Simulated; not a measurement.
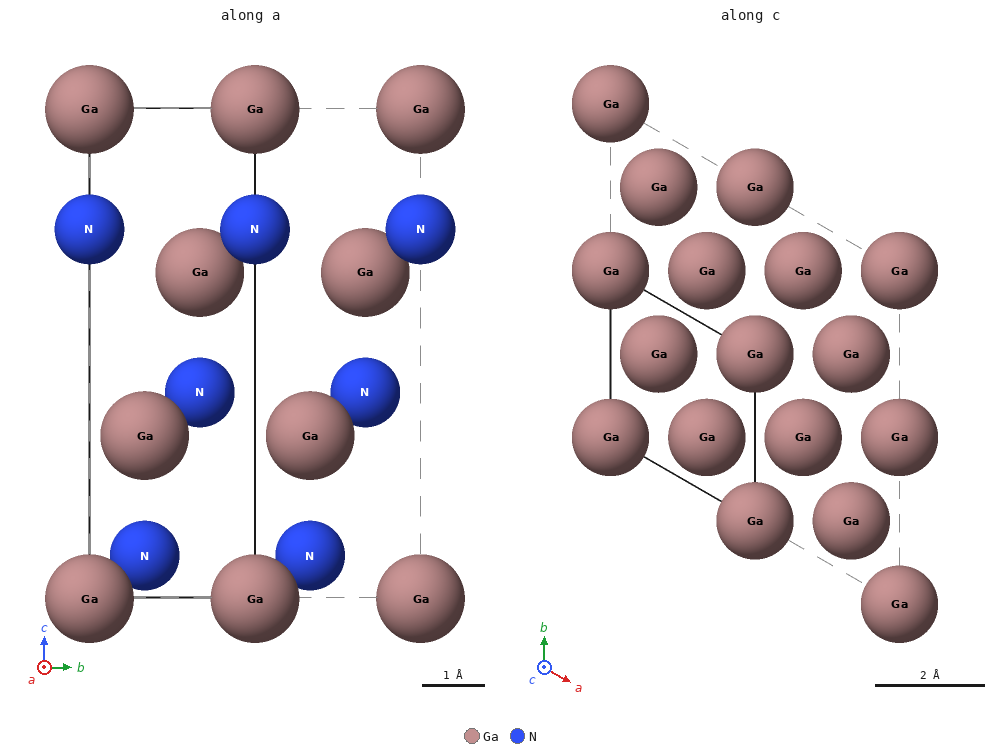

The figure gives a spheres-only picture of the atoms, viewed along the a axis and along the c axis. The drawing covers 2×2×1 cells, and the solid lines enclose one conventional unit cell.

GaN, space group R3m (No. 160), a = 3.09 Å, b = 3.09 Å, c = 7.90 Å, α = 90.00°, β = 90.00°, γ = 120.00°.

Results below were computed with DFT, r2SCAN, plane waves, PAW; the settings were a kinetic-energy cutoff of 500 eV, k-points about 0.31 Å⁻¹ apart, no spin polarisation.

Classify it as metallic or gapped, with the value.

A semiconductor at this level, with a gap of 2.31 eV, direct.

What value of the electronic dielectric constant results?

ε∞ averages 5.3.

Provenance: a structure type filled with these elements by a generator (whether the compound takes this form wasn't checked). The cell was then strained or its atoms displaced on purpose. It went into a calculation with the program.

Time and hardware: the run behind this (2 atoms in its input) took 26 s of wall time on 2 threads of AMD EPYC 7R13 (Zen 3), with a peak memory of 0.87 GiB. The host was shared, and the program was a development build.
